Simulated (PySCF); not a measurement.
# C₅H₁₁BO₂Se, a solvent cluster: NMR shifts, part 2 of 2

PySCF 2.14.0. Atoms count from 0, parts from 1. The steps go on from the part before.

### 5 Nuclear shieldings: 1400 fs

Job settings and geometry (Å):

```
{"job": {"kind": "nmr", "xc": "PBE0", "basis": "pcSseg-1", "pop": false}, "charge": 0, "multiplicity": 1, "parts": [{"atoms": "0-13", "charge": 0, "multiplicity": 1}, {"atoms": "14-16", "charge": 0, "multiplicity": 1}, {"atoms": "17-19", "charge": 0, "multiplicity": 1}]}
C     -0.539338    -1.311007     2.608265
C     -1.073764    -0.432799     1.994022
C     -1.452844     0.563481     1.057121
B     -0.087674     1.214188     0.354179
C     -0.695275     1.885601    -1.109209
C     -1.756478     1.047025    -1.720549
Se    -2.351060    -0.502176    -0.578136
H     -0.542454    -2.140444     3.226489
H     -2.230728     1.283823     1.297614
H      0.409665     1.896393     1.186542
H     -1.015544     2.829596    -0.773982
H      0.222092     1.860728    -1.677858
H     -1.532703     0.755387    -2.847420
H     -2.673740     1.635539    -1.881533
O      0.974075     0.065623     0.101743
H      0.742158    -0.657827     0.782068
H      0.698850    -0.388710    -0.725857
O      0.719723    -0.928989    -2.124812
H      0.882499    -1.746800    -2.609320
H     -0.249059    -0.711321    -2.130311
```

Method: GIAO PBE0/pcSseg-1 NMR shielding, non-relativistic, gas phase.

Output:

```text
coarse grid: 75968 points
cycle   1  E = -2772.7570215675  dE =  6.559e-03  |g| = 1.038e+00  |ddm| = 4.203e+00
cycle   2  E = -2772.7000245474  dE =  5.700e-02  |g| = 1.071e+00  |ddm| = 1.477e+00
cycle   3  E = -2772.8885005197  dE = -1.885e-01  |g| = 1.938e-01  |ddm| = 1.020e+00
cycle   4  E = -2772.8960316676  dE = -7.531e-03  |g| = 4.907e-02  |ddm| = 2.687e-01
cycle   5  E = -2772.8966560196  dE = -6.244e-04  |g| = 1.969e-02  |ddm| = 7.534e-02
cycle   6  E = -2772.8967275588  dE = -7.154e-05  |g| = 3.651e-03  |ddm| = 1.914e-02
cycle   7  E = -2772.8967305798  dE = -3.021e-06  |g| = 1.365e-03  |ddm| = 5.407e-03
final grid: 161832 points
cycle   8  E = -2772.8966332510  dE =  9.551e-07  |g| = 2.492e-03  |ddm| = 5.557e-03
cycle   9  E = -2772.8966279369  dE =  5.314e-06  |g| = 5.181e-03  |ddm| = 6.841e-03
cycle  10  E = -2772.8966348209  dE = -6.884e-06  |g| = 5.094e-04  |ddm| = 4.515e-03
cycle  11  E = -2772.8966348861  dE = -6.516e-08  |g| = 8.022e-05  |ddm| = 5.096e-04
cycle  12  E = -2772.8966348872  dE = -1.132e-09  |g| = 1.023e-05  |ddm| = 7.443e-05
cycle  13  E = -2772.8966348873  dE = -2.365e-11  |g| = 4.693e-06  |ddm| = 1.780e-05
converged SCF energy = -2772.8966348873

GIAO shielding tensors (ppm)
atom      isotropic    diamagn.    paramagn.     s11        s22        s33       span
  0 C      101.865     264.362    -162.497     27.957     59.333    218.305    190.348
  1 C       81.210     263.235    -182.025    -27.355    -14.099    285.082    312.437
  2 C      122.514     261.165    -138.651     56.057    152.886    158.599    102.542
  3 B       96.487     182.846     -86.358     82.268     98.347    108.848     26.580
  4 C      164.690     254.785     -90.095    124.052    170.590    199.428     75.376
  5 C      144.081     243.715     -99.634     88.303    169.000    174.939     86.637
  6 Se    1093.522    3002.175   -1908.652    370.115    799.039   2111.413   1741.298
  7 H       29.244      32.277      -3.033     23.933     25.256     38.544     14.612
  8 H       26.922      30.718      -3.797     22.157     24.991     33.617     11.460
  9 H       28.789      29.383      -0.594     25.556     27.718     33.094      7.538
 10 H       30.836      31.992      -1.156     25.244     27.985     39.279     14.035
 11 H       30.084      30.751      -0.667     26.373     27.529     36.351      9.979
 12 H       27.393      26.520       0.873     22.941     24.511     34.728     11.786
 13 H       27.609      28.011      -0.401     20.119     26.431     36.279     16.160
 14 O      276.923     391.321    -114.399    230.379    276.006    324.383     94.004
 15 H       25.286      29.851      -4.565     16.648     20.915     38.295     21.647
 16 H       21.286      27.103      -5.817      4.842     11.047     47.969     43.127
 17 O      298.950     390.808     -91.858    264.327    299.260    333.262     68.935
 18 H       29.080      30.144      -1.064     21.168     22.146     43.927     22.759
 19 H       26.811      29.014      -2.203     16.357     21.653     42.423     26.066
```

It took 32 s on 1 thread of AMD EPYC 9R45, shared host; peak memory 1.2 GiB.

In short: δ C1 105.7, C0 85.1, C2 64.4, C5 42.8, H16 10.43, H15 6.43 ppm.

### 6 NMR shieldings: 1700 fs

Job settings and geometry (Å):

```
{"job": {"kind": "nmr", "xc": "PBE0", "basis": "pcSseg-1", "pop": false}, "charge": 0, "multiplicity": 1, "parts": [{"atoms": "0-13", "charge": 0, "multiplicity": 1}, {"atoms": "14-16", "charge": 0, "multiplicity": 1}, {"atoms": "17-19", "charge": 0, "multiplicity": 1}]}
C     -0.320008    -1.831782     1.554828
C     -1.172344    -0.982394     1.386958
C     -1.768659     0.220539     0.820194
B     -0.684093     1.435599     0.563373
C     -0.964494     2.188339    -0.964764
C     -2.446560     1.820702    -1.360752
Se    -2.547802    -0.092130    -0.908944
H      0.028627    -2.697263     2.065572
H     -2.556583     0.540435     1.568274
H     -0.371951     2.376399     1.196652
H     -0.883233     3.229437    -0.785170
H     -0.235286     1.833646    -1.660175
H     -2.688549     1.998229    -2.494652
H     -3.201136     2.239724    -0.736678
O      0.702027     0.624754     0.305911
H      0.635648    -0.218720     0.767850
H      0.605127     0.352855    -0.670411
O      0.741569    -0.413148    -2.278325
H      0.343669    -0.160483    -3.150155
H      0.024681    -1.056380    -2.016251
```

Level: GIAO PBE0/pcSseg-1 NMR shielding, non-relativistic, gas phase.

Output:

```text
coarse grid: 75968 points
cycle   1  E = -2772.7580368696  dE = -2.922e-02  |g| = 1.045e+00  |ddm| = 4.143e+00
cycle   2  E = -2772.6880652627  dE =  6.997e-02  |g| = 1.114e+00  |ddm| = 1.537e+00
cycle   3  E = -2772.8924293029  dE = -2.044e-01  |g| = 1.993e-01  |ddm| = 1.070e+00
cycle   4  E = -2772.8993644632  dE = -6.935e-03  |g| = 5.322e-02  |ddm| = 2.042e-01
cycle   5  E = -2772.8997538183  dE = -3.894e-04  |g| = 3.516e-02  |ddm| = 6.786e-02
cycle   6  E = -2772.9000516776  dE = -2.979e-04  |g| = 6.350e-03  |ddm| = 2.836e-02
cycle   7  E = -2772.9000612651  dE = -9.587e-06  |g| = 1.556e-03  |ddm| = 6.677e-03
final grid: 161832 points
cycle   8  E = -2772.9001911396  dE =  5.368e-07  |g| = 2.229e-03  |ddm| = 4.675e-03
cycle   9  E = -2772.9001888449  dE =  2.295e-06  |g| = 3.780e-03  |ddm| = 5.221e-03
cycle  10  E = -2772.9001922259  dE = -3.381e-06  |g| = 7.106e-04  |ddm| = 3.272e-03
cycle  11  E = -2772.9001923520  dE = -1.260e-07  |g| = 6.143e-05  |ddm| = 5.683e-04
cycle  12  E = -2772.9001923529  dE = -8.986e-10  |g| = 1.679e-05  |ddm| = 8.002e-05
converged SCF energy = -2772.9001923529

GIAO shielding tensors (ppm)
atom      isotropic    diamagn.    paramagn.     s11        s22        s33       span
  0 C      104.305     264.904    -160.599     30.440     36.143    246.332    215.892
  1 C       69.916     268.083    -198.167    -46.233    -20.611    276.590    322.823
  2 C      155.364     255.040     -99.677    130.885    161.332    173.874     42.989
  3 B      102.258     182.251     -79.994     86.744    102.280    117.750     31.006
  4 C      146.038     255.139    -109.101    121.396    151.824    164.893     43.497
  5 C      141.689     251.445    -109.756     93.956    164.613    166.499     72.543
  6 Se    1376.325    2999.877   -1623.552    860.107   1243.421   2025.448   1165.341
  7 H       29.203      31.338      -2.135     23.759     23.902     39.946     16.187
  8 H       27.772      27.782      -0.011     21.701     25.510     36.103     14.402
  9 H       27.963      30.273      -2.311     24.651     26.801     32.436      7.785
 10 H       30.241      32.376      -2.135     25.002     27.922     37.799     12.797
 11 H       30.749      33.562      -2.814     27.507     30.508     34.231      6.724
 12 H       27.394      27.456      -0.062     21.753     24.413     36.017     14.265
 13 H       28.894      30.513      -1.619     22.335     26.805     37.541     15.206
 14 O      279.857     392.672    -112.814    235.942    262.124    341.506    105.564
 15 H       25.962      32.912      -6.951     14.920     20.417     42.548     27.628
 16 H       23.004      28.838      -5.834     10.795     16.902     41.315     30.520
 17 O      276.330     387.044    -110.713    247.205    281.871    299.914     52.710
 18 H       29.127      28.400       0.727     22.703     24.724     39.953     17.250
 19 H       28.762      29.967      -1.206     22.055     25.560     38.669     16.614
```

It took 31 s on 1 thread of AMD EPYC 9R45, shared host; peak memory 1.1 GiB.

In short: δ C1 117.0, C0 82.6, C5 45.2, C4 40.9, H16 8.71, H15 5.76 ppm.

### 7 Shielding tensors: 2000 fs

Job settings and geometry (Å):

```
{"job": {"kind": "nmr", "xc": "PBE0", "basis": "pcSseg-1", "pop": false}, "charge": 0, "multiplicity": 1, "parts": [{"atoms": "0-13", "charge": 0, "multiplicity": 1}, {"atoms": "14-16", "charge": 0, "multiplicity": 1}, {"atoms": "17-19", "charge": 0, "multiplicity": 1}]}
C      0.255686    -1.768683     0.746368
C     -0.427022    -0.775579     0.789333
C     -1.112451     0.465927     0.688416
B     -0.036413     1.632493     0.390866
C     -0.544780     2.595578    -0.799464
C     -2.022045     2.292507    -1.266760
Se    -2.383608     0.353045    -0.974803
H      0.662018    -2.671441     1.040930
H     -1.736410     0.730367     1.581127
H      0.435649     2.184052     1.358858
H     -0.511404     3.645203    -0.646602
H      0.176263     2.512643    -1.661274
H     -2.129177     2.589991    -2.342675
H     -2.816056     2.789280    -0.740294
O      1.398982     0.938619    -0.196921
H      1.305172     0.115158     0.306507
H      1.562978     0.415154    -1.030832
O      0.653010    -0.754083    -2.224604
H     -0.221974    -0.321541    -2.203778
H      0.841715    -0.882972    -3.190476
```

Level: GIAO PBE0/pcSseg-1 NMR shielding, non-relativistic, gas phase.

Output:

```text
coarse grid: 75968 points
cycle   1  E = -2772.7619439878  dE = -9.581e-02  |g| = 1.071e+00  |ddm| = 4.155e+00
cycle   2  E = -2772.6789430534  dE =  8.300e-02  |g| = 1.167e+00  |ddm| = 1.466e+00
cycle   3  E = -2772.9046746428  dE = -2.257e-01  |g| = 1.929e-01  |ddm| = 9.857e-01
cycle   4  E = -2772.9116053212  dE = -6.931e-03  |g| = 4.980e-02  |ddm| = 2.126e-01
cycle   5  E = -2772.9120226460  dE = -4.173e-04  |g| = 3.111e-02  |ddm| = 6.502e-02
cycle   6  E = -2772.9122390160  dE = -2.164e-04  |g| = 7.198e-03  |ddm| = 2.602e-02
cycle   7  E = -2772.9122511920  dE = -1.218e-05  |g| = 1.914e-03  |ddm| = 7.191e-03
cycle   8  E = -2772.9122519154  dE = -7.235e-07  |g| = 5.585e-04  |ddm| = 2.253e-03
final grid: 161832 points
cycle   9  E = -2772.9122024802  dE = -1.943e-08  |g| = 8.992e-04  |ddm| = 4.553e-03
cycle  10  E = -2772.9122021986  dE =  2.816e-07  |g| = 1.425e-03  |ddm| = 2.211e-03
cycle  11  E = -2772.9122026731  dE = -4.745e-07  |g| = 1.202e-04  |ddm| = 1.382e-03
cycle  12  E = -2772.9122026761  dE = -3.036e-09  |g| = 4.214e-05  |ddm| = 1.159e-04
cycle  13  E = -2772.9122026765  dE = -4.266e-10  |g| = 7.870e-06  |ddm| = 4.152e-05
converged SCF energy = -2772.9122026765

GIAO shielding tensors (ppm)
atom      isotropic    diamagn.    paramagn.     s11        s22        s33       span
  0 C       99.440     262.016    -162.577     40.406     45.994    211.918    171.511
  1 C       85.498     264.136    -178.638    -20.721    -13.934    291.150    311.870
  2 C      135.020     253.263    -118.244     81.143    158.564    165.352     84.210
  3 B       93.211     180.817     -87.607     79.309     89.650    110.673     31.364
  4 C      147.809     247.891    -100.083    108.430    157.036    177.960     69.530
  5 C      142.017     245.228    -103.211     87.708    163.179    175.163     87.454
  6 Se    1196.904    3000.595   -1803.691    756.657    818.157   2015.898   1259.241
  7 H       29.357      32.995      -3.638     24.564     25.032     38.475     13.911
  8 H       26.853      28.649      -1.796     21.615     25.024     33.921     12.306
  9 H       27.908      28.251      -0.343     24.679     27.401     31.644      6.965
 10 H       30.110      28.980       1.130     24.463     28.144     37.723     13.260
 11 H       29.459      30.074      -0.615     25.362     28.825     34.189      8.827
 12 H       28.139      27.523       0.616     22.547     25.821     36.050     13.503
 13 H       28.560      29.123      -0.563     21.023     27.043     37.613     16.590
 14 O      267.933     391.596    -123.663    248.431    256.392    298.976     50.545
 15 H       27.022      32.850      -5.828     18.459     21.537     41.071     22.612
 16 H       24.862      29.789      -4.927     15.202     19.308     40.077     24.875
 17 O      295.085     388.605     -93.520    259.631    289.787    335.837     76.206
 18 H       27.491      30.444      -2.953     15.969     21.554     44.950     28.981
 19 H       29.403      28.799       0.603     21.565     23.237     43.406     21.841
```

Wall time 31 s (1 thread of AMD EPYC 9R45, shared host); peak memory 1.1 GiB.

In short: δ C1 101.4, C0 87.5, C2 51.9, C5 44.9, H16 6.85, H8 4.86 ppm.

### 8 Run by run: NMR shifts

Shifts (ppm) of some atoms, chosen among heavy atoms and hydrogens apart, with basis size and wall time:

| frame | C2 | C5 | H16 | H18 | Se6 | O14 | O17 | functions | time |
| --- | --- | --- | --- | --- | --- | --- | --- | --- | --- |
| 500 fs | 47.5 | 27.5 | 7.60 | 1.38 | 396 | 55.2 | 29.6 | 232 | 45 s |
| 800 fs | 27.0 | 41.7 | 9.36 | 2.32 | 275 | 74.2 | 62.7 | 232 | 32 s |
| 1100 fs | 26.4 | 50.8 | 5.35 | -0.62 | 299 | 88.7 | 23.3 | 232 | 32 s |
| 1400 fs | 64.4 | 42.8 | 10.43 | 2.64 | 665 | 59.2 | 37.1 | 232 | 32 s |
| 1700 fs | 31.6 | 45.2 | 8.71 | 2.59 | 382 | 56.2 | 59.7 | 232 | 31 s |
| 2000 fs | 51.9 | 44.9 | 6.85 | 4.23 | 561 | 68.1 | 41.0 | 232 | 31 s |

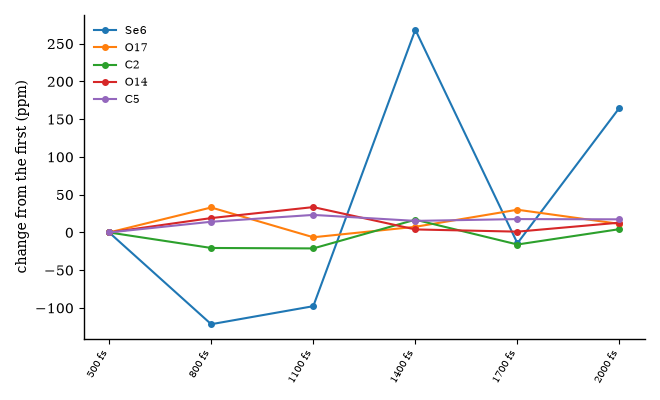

How five of the tabulated atoms move from run to run.

### 9 Outcome

This closing draws on all 2 parts.

```
                                           quantity                                                                 value
     13C shifts against TMS (PBE0/pcSseg-1, 500 fs)                                     106.9, 79.8, 47.5, 27.5, 23.1 ppm
      1H shifts against TMS (PBE0/pcSseg-1, 500 fs)  7.60, 4.46, 4.21, 4.20, 3.91, 2.76, 1.77, 1.53, 1.38, 1.24, 1.03 ppm
11B shifts against BF3·OEt2 (PBE0/pcSseg-1, 500 fs)                                                               9.3 ppm
  77Se shifts against Me2Se (PBE0/pcSseg-1, 500 fs)                                                               396 ppm
     17O shifts against H2O (PBE0/pcSseg-1, 500 fs)                                                        55.2, 29.6 ppm
                          range of the shift of Se6                                                        275 to 665 ppm
```

Shifts at one fixed geometry are not the observed spectrum, which averages over the motion. In the first frame run (500 fs): The widest tensor belongs to Se6: span 1449 ppm, with a paramagnetic part of -1638 ppm. In ppm, Se6 moves most: its shift spreads over 390 ppm, from 275 (800 fs) to 665 (1400 fs). Spin-orbit coupling is left out, which matters for shieldings and couplings at and beside the heavy atoms.
